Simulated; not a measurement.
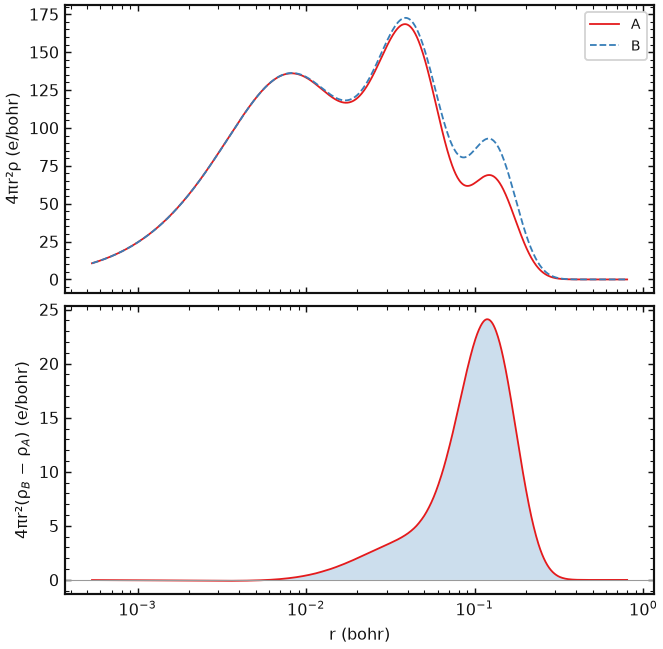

Two charge states of plutonium were computed: Pu⁷⁴⁺ in [Ar] 3d2; Pu⁷⁷⁺ in [Ne] 3s2 3p5. Method: scalar-relativistic Kohn-Sham, SCAN, spin-unpolarised, spherical densities, finite nucleus; computed with the in-house radial solver.

The plot shows both radial densities and the radial density of run B less that of run A; on the logarithmic r axis, areas aren't charges.

**Assign A and B and describe the change of the density.**

A is Pu⁷⁷⁺ in [Ne] 3s2 3p5; B is Pu⁷⁴⁺ in [Ar] 3d2. B holds 3.0 electrons more than A where the difference is positive (most at r = 0.12 bohr) and hardly less anywhere, a net change of +3. The energy of B less that of A is −29.49 keV.

Run times: two timed runs behind this took 0.07 s of wall time each, on one thread (processor not recorded).
